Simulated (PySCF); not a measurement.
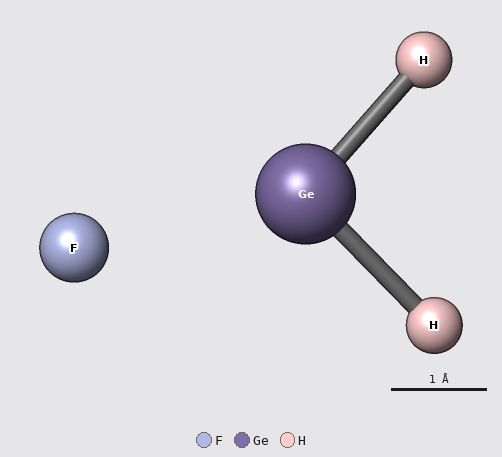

Figure 1. The input geometry (ball-and-stick view, seen at a tilt). Sticks mark near contacts. Bond lengths as drawn: Ge–H 1.95 Å.

**Single-point calculation of GeH$_{2}$F (charge −1)**

GeH$_{2}$F, charge −1, computed with PBE/STO-3G, RKS (PySCF 2.14.0).

A bond length was changed on purpose from its optimised value.

### Log
```
SCF not converged.
SCF energy = -2136.04684618794

WARN: HOMO 0.742156296953007 > LUMO -5.556279317120946 was found in the canonicalized orbitals.

converged SCF energy = -2136.1610876428
total energy: -2136.16108764 hartree
```

This output came from the following input.

### The input (run.py)
```python
from pyscf import gto, dft

mol = gto.Mole()
mol.atom = 'start.xyz'
mol.charge = -1
mol.verbose = 3
mol.spin = 0
mol.basis = 'sto-3g'
mol.max_memory = 1860
mol.build()

ks = dft.RKS(mol)
ks.xc = 'pbe'
ks.conv_tol = 1e-10
ks.grids.level = 5
ks.kernel()
if not ks.converged:
    ks = ks.newton().run(ks.mo_coeff, ks.mo_occ)

e_final = ks.e_tot
print(f'total energy: {e_final:.8f} hartree')
```

### File start.xyz
```
4
FGeH2
F     -0.758837    -0.859440     4.999427
Ge     0.551710    -0.433670    -0.262640
H     -1.254550    -0.490040    -0.992470
H      0.619180     1.509430    -0.361540
```

Launched with:
```bash
OMP_NUM_THREADS=1 python run.py
```

### Results in brief

```json
{"quantity": "outcome", "value": "converged"}
{"quantity": "total energy", "value": "−2136.161088 hartree"}
{"quantity": "basis functions", "value": "25"}
{"quantity": "HOMO", "value": "20.20 eV"}
{"quantity": "LUMO", "value": "−151.19 eV"}
{"quantity": "hardware", "value": "1 thread of Arm Neoverse V2, 24 GiB of memory available, shared host"}
{"quantity": "wall time", "value": "35 s"}
{"quantity": "peak memory", "value": "0.26 GiB"}
```

### Remarks

Also noted for this run: dipole of an ion depends on the origin.
